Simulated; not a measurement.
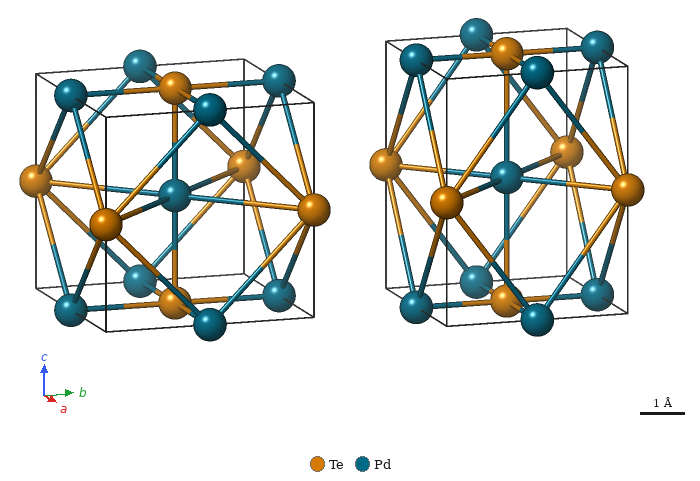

Two geometries of crystalline Te₂Pd₃ (a generated structure, set up in P4/mmm) (coarse preliminary run), drawn at one scale. One is the start of a relaxation, the other its converged end. Style: ball-and-stick. Shown: the cell of the calculation, slightly off an axis.

Theory: DFT PBE, scalar-relativistic, plane waves, PAW. Settings: plane-wave cutoff 420 eV; k-point mesh 4 × 4 × 4; occupations gaussian; smearing width 0.1 eV; no spin polarisation; cell and atoms relaxed; force threshold 0.04 eV/Å; at most 70 steps.

Which one is relaxed?

Answer. The left one is the relaxed one. The atoms keep their places relative to the cell (all moves are under 0.005 Å). Cell: a = b 4.350 → 5.002 Å (+15.0 %), c 5.762 → 5.004 Å (−13.2 %). Volume +14.8 %. Near-neighbour distances that change, for instance: Pd–Te 3.076 → 3.537 Å, Pd–Te 2.881 → 2.502 Å, Pd–Te 2.175 → 2.501 Å, Pd–Te 3.610 → 3.538 Å. The space group (tolerance 0.01 Å) goes from P4/mmm (No. 123) to Pm-3m (No. 221). The energy falls by 4.212 eV per cell of the calculation in 7 accepted moves (9 points after the start). All forces vanish by symmetry, so only the cell relaxes. Pressure: 29.55 GPa at the start and 0.19 GPa at the end. The SCF was repeated twice at an unchanged geometry on a basis and grid sized afresh for the cell, which shifted the energy by 59.9 meV per cell of the calculation at most. Cost: 71 s on 1 thread of Arm Neoverse V1 (shared host), peak memory 0.42 GiB.
